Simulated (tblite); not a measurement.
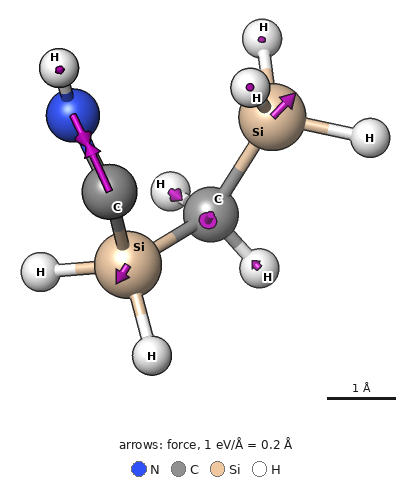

Starting geometry of C2H8NSi2 (multiplicity 2) with the computed forces as purple arrows. A ball-and-stick model, seen at a tilt.

Theory: GFN2-xTB geometry optimisation, gas phase (tblite 0.8.0). 

Is this structure relaxed? If not, where do the atoms go?

It isn't relaxed: the largest force vector, on a C atom, is 4.23 eV/Å. The final displacements have little in common with the starting forces (cosine between the two patterns 0.09). The largest move after the best rigid fit is that of an H atom, 2.07 Å. By element the largest moves are H 2.07 Å, N 0.87 Å, C 0.82 Å, Si 0.46 Å. Among the contacts that change: C–Si 1.820 → 1.897 Å, C–N 1.288 → 1.223 Å, C–Si 1.846 → 1.905 Å, C–H 1.140 → 1.091 Å. Among the angles between lasting bonds that change: N–C–Si 114.7° → 138.6°, C–Si–H 105.9° → 121.3°, C–Si–C 110.8° → 103.3°. Among other motions, groups turn about C–Si by about 60°, C–Si by about 50°, C–Si by about 50°. After 145 geometry steps the energy has fallen by 67.6 kJ/mol. The run took 0.86 s on 1 thread of Arm Neoverse V1 (shared host).
